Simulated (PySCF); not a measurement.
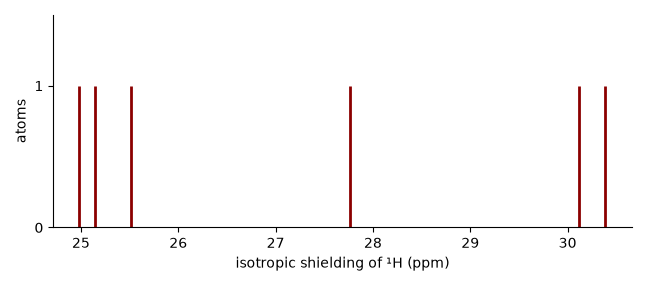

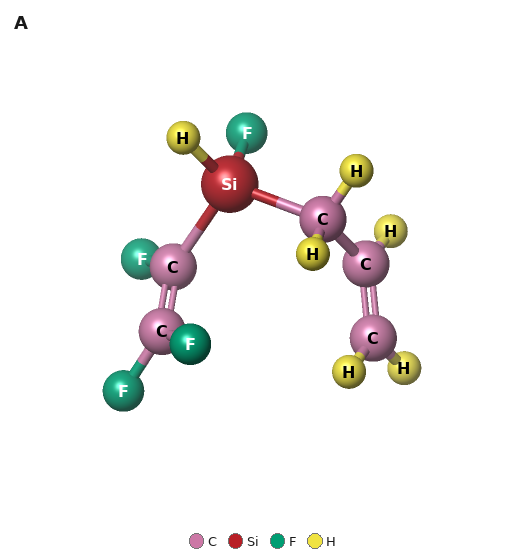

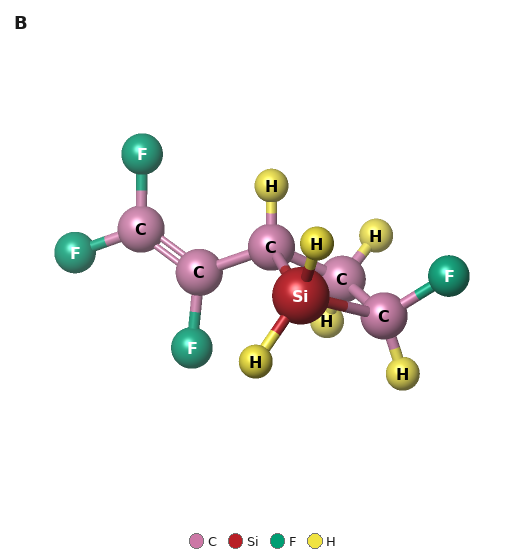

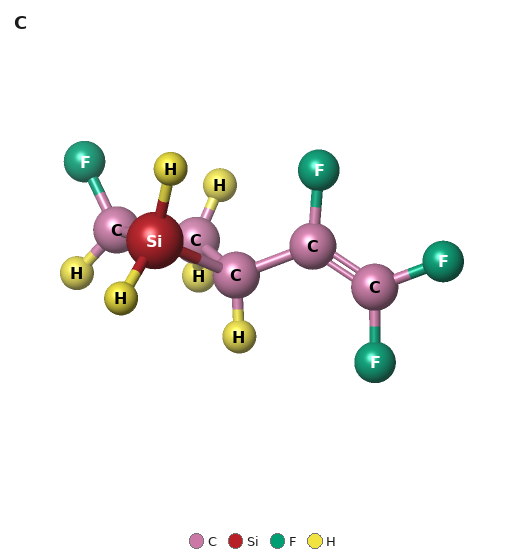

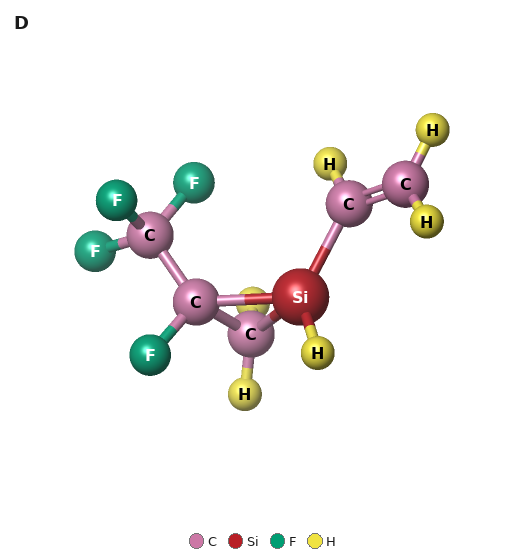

The sticks are computed shieldings of one of the molecules, for one fixed geometry (GFN2-xTB) with near-equal lines merged to their mean. Low shielding means a high chemical shift. Method: GIAO PBE0/pcSseg-1 NMR shielding, non-relativistic, gas phase (PySCF 2.14.0).

Match the spectrum to a structure.

D, `C=C[Si@@H]1C[C@]1(F)C(F)(F)F`. Its 6 H atoms give lines at 24.98, 25.14, 25.51, 27.76, 30.11, 30.39 ppm.

The geometry is semi-empirical. Around Si such bond lengths and angles can be off by a tenth of an ångström or more and by several degrees, and values that hang on the shape move with them.

Timing: 4 timed runs behind this (PBE0/pcSseg-1 NMR shielding; inputs of 16 atoms) took 67 to 82 s of wall time each, on one thread of Arm Neoverse N1. The hosts were shared with other jobs, which can slow a run.
